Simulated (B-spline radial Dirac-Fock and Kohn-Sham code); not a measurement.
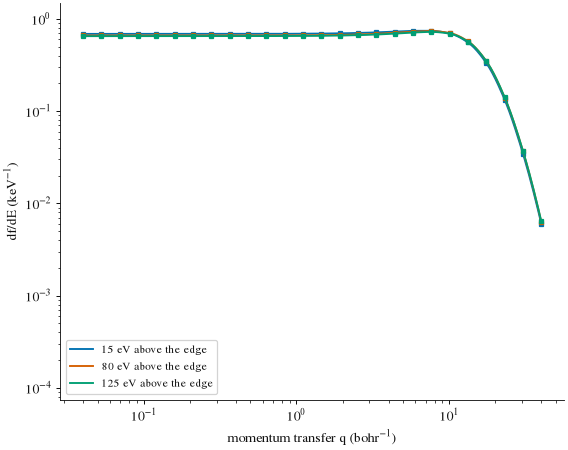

**Figure.** The generalised oscillator strength of one subshell against momentum transfer, at the energies in the key. Species: neutral protactinium, M3 (3p3/2) edge at 4174.0 eV. The calculation used first Born approximation, a Dirac–Hartree–Slater potential with a Latter tail, continuum alone (no white lines) (a radial B-spline solver).

What can be read from it?

At 125 eV above the edge the optical limit (small q) is 0.651 keV⁻¹; the strength rises to 0.724 keV⁻¹ at q ≈ 7.6 bohr⁻¹ and has dropped to half near q ≈ 17 bohr⁻¹. At 15 eV above the edge the optical limit is 0.689 keV⁻¹.
